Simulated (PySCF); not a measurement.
## NMR shielding calculation, with input and output: C3H9AsSi

System: C3H9AsSi, SMILES C=CC[SiH2][AsH2].
Method: GIAO PBE0/def2-SVP NMR shielding, non-relativistic, gas phase (PySCF 2.14.0).

The geometry comes from this level: GFN2-xTB. Figures and captions count atoms from 1; the log counts them from 0 in places.

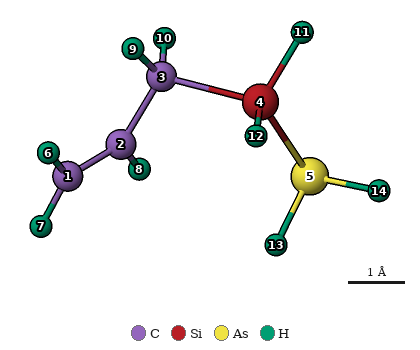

**Figure 1.** The input geometry (ball-and-stick view, seen at a tilt; atoms are numbered from 1 in the order of the input).

### Input file
```
{"job": {"kind": "nmr", "xc": "PBE0", "basis": "def2-SVP", "pop": true}, "charge": 0, "multiplicity": 1}
C     -2.125582    -0.447358    -0.605136
C     -1.106864     0.382425    -0.742406
C     -0.604277     1.299853     0.309468
Si     1.074747     0.657549     0.980507
As     2.428152     0.208336    -0.860245
H     -2.700918    -0.483542     0.305941
H     -2.434737    -1.113048    -1.392783
H     -0.544755     0.400980    -1.674719
H     -1.327710     1.386919     1.118104
H     -0.451838     2.294423    -0.114299
H      1.648849     1.717989     1.829342
H      0.789303    -0.489645     1.858365
H      1.844267    -1.161793    -1.031027
H      3.510685    -0.373537    -0.003280
```

The first line tells a small driver script what to run in PySCF; the rest is the geometry in Å.

Machine: 1 CPU thread, shared host.

Launched with:
```bash
OMP_NUM_THREADS=1 python <driver script> task.json out
```

### What the program printed
```
coarse grid: 51536 points
cycle   1  E = -2644.0526582914  dE = -4.856e-01  |g| = 3.454e-01  |ddm| = 3.588e+00
cycle   2  E = -2644.0517334042  dE =  9.249e-04  |g| = 3.432e-01  |ddm| = 7.461e-01
cycle   3  E = -2644.0840855831  dE = -3.235e-02  |g| = 3.194e-02  |ddm| = 3.981e-01
cycle   4  E = -2644.0843488444  dE = -2.633e-04  |g| = 9.339e-03  |ddm| = 4.748e-02
cycle   5  E = -2644.0843692024  dE = -2.036e-05  |g| = 3.343e-03  |ddm| = 1.309e-02
cycle   6  E = -2644.0843720907  dE = -2.888e-06  |g| = 8.319e-04  |ddm| = 3.818e-03
final grid: 106976 points
cycle   7  E = -2644.0843156842  dE =  1.665e-07  |g| = 1.291e-03  |ddm| = 3.569e-03
cycle   8  E = -2644.0843148534  dE =  8.308e-07  |g| = 2.187e-03  |ddm| = 3.145e-03
cycle   9  E = -2644.0843161131  dE = -1.260e-06  |g| = 1.248e-04  |ddm| = 2.018e-03
cycle  10  E = -2644.0843161171  dE = -3.934e-09  |g| = 9.526e-06  |ddm| = 1.479e-04
cycle  11  E = -2644.0843161171  dE = -4.275e-11  |g| = 4.442e-06  |ddm| = 1.879e-05
```

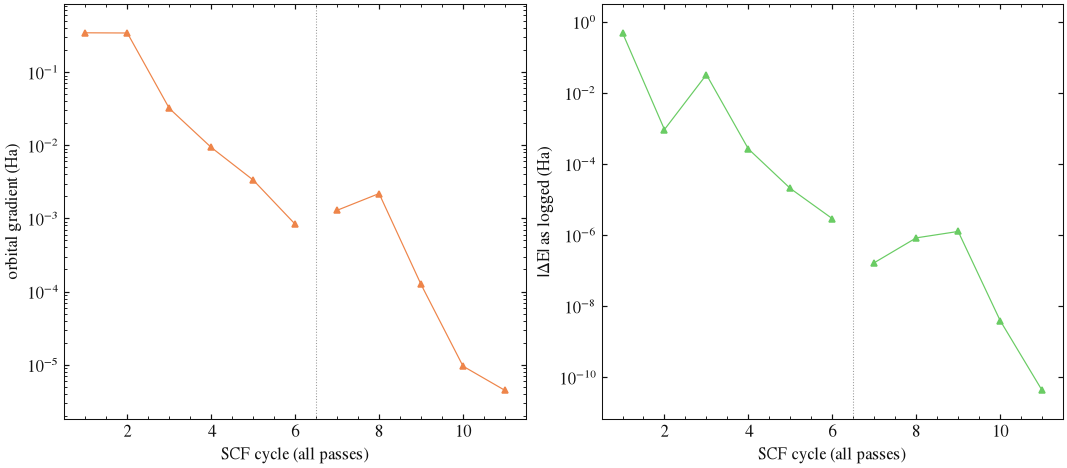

**Figure 2.** Convergence of the self-consistent field: orbital gradient and size of the energy change against the SCF cycle. The dotted line marks the change from a coarse to the final integration grid. The first 6 cycles use a coarse grid, the final grid takes over at cycle 7, and the field converges after 11 cycles in all.

```
converged SCF energy = -2644.0843161171

GIAO shielding tensors (ppm)
atom      isotropic    diamagn.    paramagn.     s11        s22        s33       span
  0 C       83.841     252.932    -169.091    -18.522     99.728    170.317    188.839
  1 C       62.277     255.191    -192.914    -52.451     66.071    173.212    225.663
  2 C      174.842     249.053     -74.210    165.306    169.736    189.485     24.179
  3 Si     451.791     881.896    -430.105    416.308    448.203    490.860     74.552
  4 As    2098.201    2876.815    -778.614   1978.066   2051.606   2264.930    286.864
  5 H       26.695      32.505      -5.810     23.177     25.804     31.103      7.926
  6 H       26.877      30.930      -4.053     23.646     25.870     31.115      7.469
  7 H       25.919      33.447      -7.528     22.838     23.956     30.963      8.125
  8 H       29.969      31.676      -1.707     26.074     28.253     35.581      9.508
  9 H       30.155      29.750       0.405     26.929     27.702     35.833      8.903
 10 H       27.199      29.492      -2.293     23.382     25.263     32.951      9.569
 11 H       27.259      30.907      -3.648     23.065     25.613     33.100     10.035
 12 H       29.894      30.775      -0.882     21.975     25.486     42.219     20.245
 13 H       30.132      28.750       1.382     22.881     23.890     43.626     20.746
```

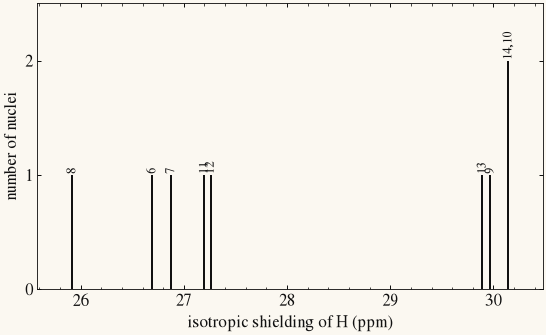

**Figure 3.** Isotropic shieldings of the hydrogen nuclei in this fixed geometry, labelled by atom number; shielding grows to the right, so chemical shift grows to the left. The least shielded is H8 (25.9 ppm), the most shielded H10 (30.2 ppm).

### Summary

```json
{"quantity": "outcome", "value": "converged"}
{"quantity": "total energy", "value": "−2644.084316 hartree"}
{"quantity": "HOMO", "value": "−7.13 eV"}
{"quantity": "LUMO", "value": "0.26 eV"}
{"quantity": "dipole moment", "value": "0.34 D"}
{"quantity": "isotropic shielding, C", "value": "62.3 to 174.8 ppm"}
{"quantity": "isotropic shielding, Si", "value": "451.8 ppm"}
{"quantity": "isotropic shielding, As", "value": "2098.2 ppm"}
{"quantity": "isotropic shielding, H", "value": "25.9 to 30.2 ppm"}
{"quantity": "wall time", "value": "13 s"}
{"quantity": "peak memory", "value": "0.83 GiB"}
```

### Remarks

Settings chosen away from the usual ones: PBE0/def2-SVP. Spin–orbit coupling is left out, which matters for the heavy atoms.

Hardware: one thread of Arm Neoverse V2. The machine was shared with other jobs.
